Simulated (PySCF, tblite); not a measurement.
# C4H11O3S2−, an ion with solvent molecules: infrared bands, interaction energy, NMR shifts and core binding energies, part 2 of 4

tblite 0.8.0 and PySCF 2.14.0. Atoms count from 0, parts from 1. The steps go on from the part before.

## 5. NMR shieldings: PBE0/pcSseg-1

Job settings and geometry (Å):

```
{"job": {"kind": "nmr", "xc": "PBE0", "basis": "pcSseg-1"}, "charge": -1, "multiplicity": 1, "parts": [{"atoms": "0-13", "charge": -1, "multiplicity": 1}, {"atoms": "14-19", "charge": 0, "multiplicity": 1}]}
C     -1.986741     1.174081    -0.133351
S     -1.332582    -0.223458     0.539729
O     -0.616799     0.094931     1.790927
O     -2.335788    -1.274879     0.682028
C      0.004530    -1.174131    -0.446307
S      1.219255    -0.105067    -1.207692
C      1.918865     0.664013     0.283380
H     -1.172493     1.874840    -0.288731
H     -2.444387     0.885823    -1.074323
H      0.482345    -1.871989     0.236235
H     -0.523700    -1.699110    -1.235010
H      2.722746     0.039154     0.666024
H      1.120130     0.753496     1.016381
H      2.302973     1.639923     0.004819
C     -1.525886    -2.528835     3.536550
O     -0.882320    -1.383866     4.033465
H     -2.134774    -2.953332     4.340738
H     -0.790655    -3.286151     3.221810
H     -2.165252    -2.295017     2.682646
H     -0.746009    -0.781097     3.265885
```

Level: GIAO PBE0/pcSseg-1 NMR shielding, non-relativistic, gas phase.

Standard output:

```text
coarse grid: 17672 points
cycle   1  E = -1179.8641917637  dE =  1.470e+00  |g| = 1.261e+00  |ddm| = 4.068e+00
cycle   2  E = -1179.3491348788  dE =  5.151e-01  |g| = 2.086e+00  |ddm| = 3.078e+00
cycle   3  E = -1180.1495108579  dE = -8.004e-01  |g| = 2.575e-01  |ddm| = 2.230e+00
cycle   4  E = -1180.1635264549  dE = -1.402e-02  |g| = 8.358e-02  |ddm| = 2.989e-01
cycle   5  E = -1180.1647714814  dE = -1.245e-03  |g| = 2.962e-02  |ddm| = 7.832e-02
cycle   6  E = -1180.1649301761  dE = -1.587e-04  |g| = 9.384e-03  |ddm| = 3.140e-02
cycle   7  E = -1180.1649450223  dE = -1.485e-05  |g| = 3.309e-03  |ddm| = 9.909e-03
cycle   8  E = -1180.1649469866  dE = -1.964e-06  |g| = 5.887e-04  |ddm| = 2.990e-03
final grid: 161040 points
cycle   9  E = -1180.2539236782  dE = -3.116e-05  |g| = 1.458e-02  |ddm| = 3.028e-02
cycle  10  E = -1180.2538739208  dE =  4.976e-05  |g| = 2.132e-02  |ddm| = 2.782e-02
cycle  11  E = -1180.2539667699  dE = -9.285e-05  |g| = 2.407e-03  |ddm| = 1.802e-02
cycle  12  E = -1180.2539678316  dE = -1.062e-06  |g| = 2.710e-04  |ddm| = 2.020e-03
cycle  13  E = -1180.2539678440  dE = -1.245e-08  |g| = 1.404e-04  |ddm| = 3.529e-04
cycle  14  E = -1180.2539678474  dE = -3.349e-09  |g| = 4.361e-05  |ddm| = 1.324e-04
cycle  15  E = -1180.2539678477  dE = -3.402e-10  |g| = 1.817e-05  |ddm| = 4.906e-05
converged SCF energy = -1180.2539678477

GIAO shielding tensors (ppm)
atom      isotropic    diamagn.    paramagn.     s11        s22        s33       span
  0 C      156.838     259.759    -102.921    122.808    142.586    205.119     82.312
  1 S      132.310    1051.046    -918.736     56.551     83.233    257.146    200.595
  2 O      104.023     403.786    -299.763     57.058    107.800    147.211     90.153
  3 O      101.165     399.668    -298.503     33.455    108.868    161.173    127.718
  4 C      120.163     258.863    -138.700     98.749    101.710    160.030     61.281
  5 S      586.624    1058.282    -471.658    463.615    518.662    777.594    313.979
  6 C      172.306     253.030     -80.724    157.290    169.918    189.712     32.422
  7 H       30.013      33.646      -3.632     25.107     29.578     35.355     10.248
  8 H       31.249      32.303      -1.054     27.311     27.899     38.537     11.226
  9 H       28.176      34.660      -6.484     23.265     29.239     32.023      8.758
 10 H       29.206      34.050      -4.844     24.467     29.454     33.696      9.229
 11 H       30.085      31.448      -1.363     24.884     27.411     37.961     13.077
 12 H       26.584      31.476      -4.892     17.411     26.384     35.958     18.547
 13 H       30.720      31.440      -0.720     25.564     28.091     38.505     12.940
 14 C      135.253     243.927    -108.675    104.483    120.447    180.830     76.347
 15 O      348.390     393.578     -45.188    301.849    332.663    410.658    108.809
 16 H       28.726      27.074       1.651     24.585     26.970     34.623     10.038
 17 H       28.569      30.733      -2.164     25.087     26.169     34.450      9.363
 18 H       26.489      29.277      -2.788     20.838     27.643     30.987     10.149
 19 H       26.068      31.992      -5.924     11.654     18.010     48.541     36.888

== part 1 alone, relaxed ==
coarse grid: 13024 points
cycle   1  E = -1064.3298471052  dE =  1.373e+00  |g| = 1.156e+00  |ddm| = 3.632e+00
cycle   2  E = -1063.7994015587  dE =  5.304e-01  |g| = 2.033e+00  |ddm| = 3.170e+00
cycle   3  E = -1064.5737271346  dE = -7.743e-01  |g| = 2.268e-01  |ddm| = 2.339e+00
cycle   4  E = -1064.5855873240  dE = -1.186e-02  |g| = 7.166e-02  |ddm| = 2.912e-01
cycle   5  E = -1064.5867784520  dE = -1.191e-03  |g| = 2.006e-02  |ddm| = 7.983e-02
cycle   6  E = -1064.5868683301  dE = -8.988e-05  |g| = 6.308e-03  |ddm| = 2.765e-02
cycle   7  E = -1064.5868745258  dE = -6.196e-06  |g| = 2.950e-03  |ddm| = 7.780e-03
final grid: 117136 points
cycle   8  E = -1064.6544175306  dE = -9.530e-06  |g| = 1.467e-02  |ddm| = 2.979e-02
cycle   9  E = -1064.6543487439  dE =  6.879e-05  |g| = 2.351e-02  |ddm| = 3.211e-02
cycle  10  E = -1064.6544612220  dE = -1.125e-04  |g| = 2.707e-03  |ddm| = 2.099e-02
cycle  11  E = -1064.6544625974  dE = -1.375e-06  |g| = 2.722e-04  |ddm| = 2.349e-03
cycle  12  E = -1064.6544626098  dE = -1.240e-08  |g| = 1.855e-04  |ddm| = 4.354e-04
cycle  13  E = -1064.6544626160  dE = -6.212e-09  |g| = 4.588e-05  |ddm| = 1.888e-04
cycle  14  E = -1064.6544626164  dE = -3.911e-10  |g| = 1.030e-05  |ddm| = 4.277e-05
converged SCF energy = -1064.6544626164

GIAO shielding tensors (ppm)
atom      isotropic    diamagn.    paramagn.     s11        s22        s33       span
  0 C      156.163     259.882    -103.719    121.897    139.803    206.789     84.892
  1 S      128.749    1049.229    -920.480     43.649     99.966    242.631    198.982
  2 O       90.395     403.439    -313.044     43.457     78.238    149.490    106.032
  3 O       96.642     399.216    -302.574     25.830    108.796    155.299    129.469
  4 C      122.554     257.138    -134.584    102.517    104.259    160.885     58.368
  5 S      592.300    1057.439    -465.139    460.641    535.589    780.670    320.028
  6 C      174.060     252.325     -78.266    159.664    170.934    191.582     31.919
  7 H       30.205      33.592      -3.386     25.513     29.929     35.174      9.661
  8 H       31.342      32.200      -0.858     27.596     28.215     38.215     10.619
  9 H       28.414      32.935      -4.522     23.590     29.017     32.634      9.045
 10 H       29.428      33.210      -3.782     25.050     29.160     34.075      9.025
 11 H       30.289      30.791      -0.502     24.464     28.001     38.402     13.938
 12 H       25.944      30.133      -4.189     16.338     25.600     35.894     19.555
 13 H       30.757      31.198      -0.441     25.492     28.466     38.313     12.821

== part 2 alone, relaxed ==
coarse grid: 4656 points
cycle   1  E = -115.4926768397  dE =  7.737e-02  |g| = 5.774e-01  |ddm| = 1.847e+00
cycle   2  E = -115.4433319733  dE =  4.934e-02  |g| = 7.916e-01  |ddm| = 8.378e-01
cycle   3  E = -115.5526361977  dE = -1.093e-01  |g| = 4.169e-02  |ddm| = 5.007e-01
cycle   4  E = -115.5529191457  dE = -2.829e-04  |g| = 1.660e-02  |ddm| = 3.012e-02
cycle   5  E = -115.5529807101  dE = -6.156e-05  |g| = 3.727e-03  |ddm| = 1.238e-02
cycle   6  E = -115.5529836784  dE = -2.968e-06  |g| = 2.014e-04  |ddm| = 2.294e-03
final grid: 43904 points
cycle   7  E = -115.5748085416  dE = -1.015e-05  |g| = 7.138e-03  |ddm| = 1.047e-02
cycle   8  E = -115.5748019556  dE =  6.586e-06  |g| = 9.402e-03  |ddm| = 8.145e-03
cycle   9  E = -115.5748182364  dE = -1.628e-05  |g| = 6.342e-04  |ddm| = 4.680e-03
cycle  10  E = -115.5748183165  dE = -8.009e-08  |g| = 7.689e-05  |ddm| = 4.493e-04
cycle  11  E = -115.5748183177  dE = -1.235e-09  |g| = 9.406e-06  |ddm| = 5.669e-05
cycle  12  E = -115.5748183177  dE = -1.654e-11  |g| = 1.555e-06  |ddm| = 9.021e-06
converged SCF energy = -115.5748183177

GIAO shielding tensors (ppm)
atom      isotropic    diamagn.    paramagn.     s11        s22        s33       span
  0 C      132.523     243.781    -111.257    103.471    111.732    182.368     78.897
  1 O      331.753     386.792     -55.040    284.716    310.299    400.242    115.527
  2 H       27.965      28.692      -0.727     24.812     25.917     33.166      8.354
  3 H       27.910      29.277      -1.367     23.986     26.108     33.637      9.651
  4 H       27.912      29.283      -1.371     23.989     26.110     33.638      9.649
  5 H       32.033      31.547       0.487     22.713     29.239     44.148     21.435
```

Wall time 54 s (1 thread of Intel Xeon 6975P-C, shared host); peak memory 1.1 GiB.

Shifts follow as δ = σ(reference) − σ, with reference shieldings (ppm) from runs at the same level and on the same kind of geometry: ¹H TMS 31.72, ¹³C TMS 186.9, ¹⁷O H2O 336.1, ³³S CS2 504. The references are single molecules in the gas phase, so shifts against H2O, NH3, PH3, H3PO4 or CFCl3 are not on the usual liquid scales and can be off by tens of ppm.

```
atoms                         environment  σ (ppm)  δ (ppm)
   C4           carbon bonded to 2 S, 2 H    120.2     66.8
  C14             carbon bonded to O, 3 H    135.3     51.7
   C0             carbon bonded to S, 2 H    156.8     30.1
   C6             carbon bonded to S, 3 H    172.3     14.6
  H19   hydrogen on an oxygen bonded to C    26.07     5.65
  H18    hydrogen on a carbon bonded to O    26.49     5.23
  H12    hydrogen on a carbon bonded to S    26.58     5.13
   H9  hydrogen on a carbon bonded to 2 S    28.18     3.54
  H17    hydrogen on a carbon bonded to O    28.57     3.15
  H16    hydrogen on a carbon bonded to O    28.73     2.99
  H10  hydrogen on a carbon bonded to 2 S    29.21     2.51
   H7    hydrogen on a carbon bonded to S    30.01     1.70
  H11    hydrogen on a carbon bonded to S    30.09     1.63
  H13    hydrogen on a carbon bonded to S    30.72     1.00
   H8    hydrogen on a carbon bonded to S    31.25     0.47
   S1           sulfur bonded to 2 C, 2 O      132      371
   S5                sulfur bonded to 2 C      587      -83
   O3                  oxygen bonded to S    101.2    234.9
   O2                  oxygen bonded to S    104.0    232.1
  O15               oxygen bonded to C, H    348.4    -12.3
```

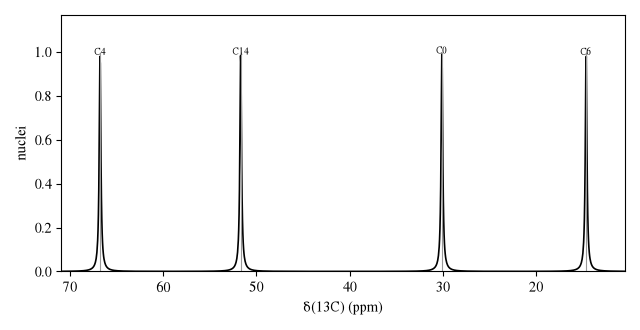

¹³C lines at the computed shifts, without couplings. Lines are broadened to a width of 0.21 ppm (Lorentzian).

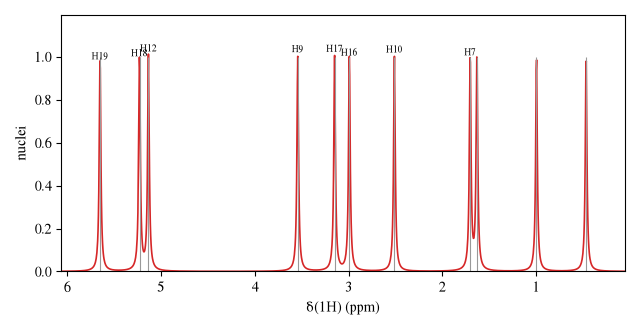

¹H lines at the computed shifts, without couplings. Lines are broadened to a width of 0.02 ppm (Lorentzian).

Charges from the same density, by scheme (e):

```
atoms  Mulliken    IAO  Hirshfeld  ESP fit
   C0     -0.48  -0.93      -0.36    -1.18
   S1      0.92   1.93       0.44     1.22
   O2     -0.67  -0.92      -0.29    -0.56
   O3     -0.62  -0.95      -0.36    -0.62
   C4     -0.43  -0.58      -0.12    -0.70
   S5     -0.11   0.05      -0.06    -0.22
   C6     -0.40  -0.52      -0.14    -0.27
  C14     -0.05  -0.20      -0.07     0.24
  O15     -0.53  -0.60      -0.29    -0.68
```

Hirshfeld charges:

C0 -0.36; S1 0.44; O2 -0.29; O3 -0.36; C4 -0.12; S5 -0.06; C6 -0.14; H7 -0.01; H8 -0.01; H9 0.03; H10 0.03; H11 0.03; H12 0.03; H13 0.03; C14 -0.07; O15 -0.29; H16 0.02; H17 0.01; H18 0.02; H19 0.09

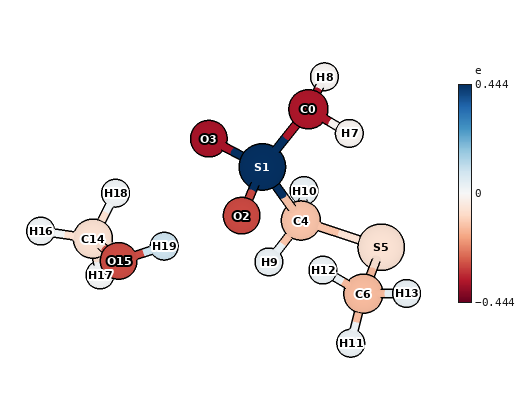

Hirshfeld charges, as colours on the atoms.

Mayer bond orders: C0–S1 1.28, S1–O2 1.41, S1–O3 1.58, S1–C4 0.71, C4–S5 0.99, S5–C6 0.98, C14–O15 0.98.

What binding changes (parts relaxed alone, same level, their own basis):

```
atom  σ alone (ppm)  σ in the cluster  shift on binding (ppm)
 O15         331.75            348.39                  -16.64
  O2          90.39            104.02                  -13.63
  S5         592.30            586.62                   +5.68
  O3          96.64            101.17                   -4.52
  S1         128.75            132.31                   -3.56
 H19          32.03             26.07                   +5.96
 H18          27.91             26.49                   +1.42
 H16          27.96             28.73                   -0.76
 H17          27.91             28.57                   -0.66
```

## 6. Core holes by ΔSCF: SCAN, X2C

The job, as its differences from that of step 5:

```diff
@@ -1,2 +1,2 @@
-{"job": {"kind": "nmr", "xc": "PBE0", "basis": "pcSseg-1"}, "charge": -1, "multiplicity": 1, "parts": [{"atoms": "0-13", "charge": -1, "multiplicity": 1}, {"atoms": "14-19", "charge": 0, "multiplicity": 1}]}
+{"job": {"kind": "xps", "holes": 2}, "charge": -1, "multiplicity": 1, "parts": [{"atoms": "0-13", "charge": -1, "multiplicity": 1}, {"atoms": "14-19", "charge": 0, "multiplicity": 1}]}
 C     -1.986741     1.174081    -0.133351
```

Level: delta-SCF UKS SCAN, pcX-2 on the ionised atom, pcseg-1 elsewhere, spin-free X2C.

Standard output:

```text
ground state, core basis on atom 2 (O), 220 functions
  cycle   1  E = -1182.65185484  |g| = 1.33e+00
  cycle   2  E = -1181.56760192  |g| = 2.67e+00
  cycle   3  E = -1182.96029982  |g| = 4.19e-01
  cycle   4  E = -1183.00140685  |g| = 1.29e-01
  cycle   5  E = -1183.00458638  |g| = 5.18e-02
  cycle   6  E = -1183.00514792  |g| = 1.36e-02
  cycle   7  E = -1183.00518301  |g| = 6.63e-03
  cycle   8  E = -1183.00519241  |g| = 2.89e-03
  cycle   9  E = -1183.00519222  |g| = 6.52e-04
  cycle  10  E = -1183.00519268  |g| = 2.08e-04
  E(ground) = -1183.05780078 Eh
hole in O 1s of atom 2
  cycle   1  E = -1162.58430897  |g| = 2.24e+00
  cycle   2  E = -1161.50693673  |g| = 2.51e+00
  cycle   3  E = -1163.18591803  |g| = 7.45e-01
  cycle   4  E = -1163.25496741  |g| = 6.34e-01
  cycle   5  E = -1163.41775885  |g| = 1.64e-01
  cycle   6  E = -1163.42853509  |g| = 6.95e-02
  cycle   7  E = -1163.43072059  |g| = 2.09e-02
  cycle   8  E = -1163.43090118  |g| = 1.05e-02
  cycle   9  E = -1163.43095688  |g| = 3.49e-03
  cycle  10  E = -1163.43096422  |g| = 1.10e-03
  cycle  11  E = -1163.43096520  |g| = 5.53e-04
  cycle  12  E = -1163.43096611  |g| = 2.03e-04
  E(ion) = -1163.48508137 Eh   <S^2> = 0.7648   hole on atom = 1.000   binding energy = 532.601 eV
ground state, core basis on atom 15 (O), 220 functions
  cycle   1  E = -1183.00325034  |g| = 1.12e-01
  cycle   2  E = -1183.00014405  |g| = 1.43e-01
  cycle   3  E = -1183.00338632  |g| = 5.83e-02
  cycle   4  E = -1183.00401048  |g| = 1.60e-02
  cycle   5  E = -1183.00405981  |g| = 2.59e-03
  cycle   6  E = -1183.00406264  |g| = 6.09e-04
  cycle   7  E = -1183.00406146  |g| = 1.59e-04
  E(ground) = -1183.05795510 Eh
hole in O 1s of atom 15
  cycle   1  E = -1162.57660411  |g| = 2.22e+00
  cycle   2  E = -1159.15087884  |g| = 2.94e+00
  cycle   3  E = -1162.66652719  |g| = 1.13e+00
  cycle   4  E = -1163.24776474  |g| = 5.65e-01
  cycle   5  E = -1163.33171290  |g| = 3.49e-01
  cycle   6  E = -1163.38234946  |g| = 9.04e-02
  cycle   7  E = -1163.38555854  |g| = 1.77e-02
  cycle   8  E = -1163.38565137  |g| = 1.29e-02
  cycle   9  E = -1163.38573160  |g| = 4.21e-03
  cycle  10  E = -1163.38574110  |g| = 1.30e-03
  cycle  11  E = -1163.38574205  |g| = 3.82e-04
  E(ion) = -1163.44032413 Eh   <S^2> = 0.7615   hole on atom = 1.000   binding energy = 533.823 eV

== part 1 alone, relaxed ==
ground state, core basis on atom 2 (O), 172 functions
  cycle   1  E = -1066.96654495  |g| = 1.24e+00
  cycle   2  E = -1065.77336896  |g| = 2.70e+00
  cycle   3  E = -1067.23113693  |g| = 4.01e-01
  cycle   4  E = -1067.27085649  |g| = 1.38e-01
  cycle   5  E = -1067.27484022  |g| = 5.95e-02
  cycle   6  E = -1067.27555865  |g| = 2.67e-02
  cycle   7  E = -1067.27569057  |g| = 1.05e-02
  cycle   8  E = -1067.27571449  |g| = 2.96e-03
  cycle   9  E = -1067.27571839  |g| = 1.31e-03
  cycle  10  E = -1067.27571357  |g| = 2.81e-04
  E(ground) = -1067.32166563 Eh
hole in O 1s of atom 2
  cycle   1  E = -1046.88210574  |g| = 2.23e+00
  cycle   2  E = -1045.90455057  |g| = 2.46e+00
  cycle   3  E = -1047.50148305  |g| = 7.21e-01
  cycle   4  E = -1047.54992731  |g| = 6.42e-01
  cycle   5  E = -1047.71371422  |g| = 1.53e-01
  cycle   6  E = -1047.72297807  |g| = 6.73e-02
  cycle   7  E = -1047.72510185  |g| = 2.08e-02
  cycle   8  E = -1047.72529348  |g| = 9.92e-03
  cycle   9  E = -1047.72534620  |g| = 3.27e-03
  cycle  10  E = -1047.72535006  |g| = 1.01e-03
  cycle  11  E = -1047.72535188  |g| = 4.89e-04
  E(ion) = -1047.77292427 Eh   <S^2> = 0.7643   hole on atom = 1.000   binding energy = 531.948 eV

== part 2 alone, relaxed ==
ground state, core basis on atom 1 (O), 79 functions
  cycle   1  E = -115.67397160  |g| = 6.99e-01
  cycle   2  E = -115.49888949  |g| = 1.21e+00
  cycle   3  E = -115.75898368  |g| = 8.21e-02
  cycle   4  E = -115.75993386  |g| = 3.53e-02
  cycle   5  E = -115.76022803  |g| = 9.65e-03
  cycle   6  E = -115.76024564  |g| = 1.50e-03
  cycle   7  E = -115.76024584  |g| = 1.17e-04
  E(ground) = -115.76189162 Eh
hole in O 1s of atom 1
  cycle   1  E = -95.16351915  |g| = 2.21e+00
  cycle   2  E = -94.86278479  |g| = 2.11e+00
  cycle   3  E = -95.92217440  |g| = 3.50e-01
  cycle   4  E = -95.95143015  |g| = 5.28e-02
  cycle   5  E = -95.95224907  |g| = 2.68e-02
  cycle   6  E = -95.95257447  |g| = 6.00e-03
  cycle   7  E = -95.95259111  |g| = 1.24e-03
  cycle   8  E = -95.95259104  |g| = 3.31e-04
  E(ion) = -95.95505116 Eh   <S^2> = 0.7618   hole on atom = 1.000   binding energy = 538.972 eV
```

Wall time 57 s (1 thread of Intel Xeon 6975P-C, shared host).

The holes in one table. −ε is the ground-state orbital energy:

```
      hole  stands for            environment  ΔSCF (eV)  −ε (eV)   ⟨S²⟩
 O1s on O2          O2     oxygen bonded to S     532.60    511.6  0.765
O1s on O15         O15  oxygen bonded to C, H     533.82    511.9  0.761
```

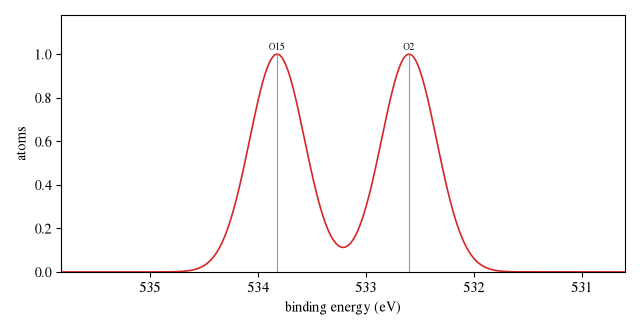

The O1s photoelectron lines, weighted by the number of atoms. Only 2 of the 3 O atoms are covered by sound results. Lines are broadened to a width of 0.60 eV (Gaussian).

Against the parts alone, each relaxed by itself:

```
      hole  alone (eV)  in the cluster  change (eV)
 O1s on O2      531.95          532.60        +0.65
O1s on O15      538.97          533.82        -5.15
```

(Continued in part 3 of 4.)
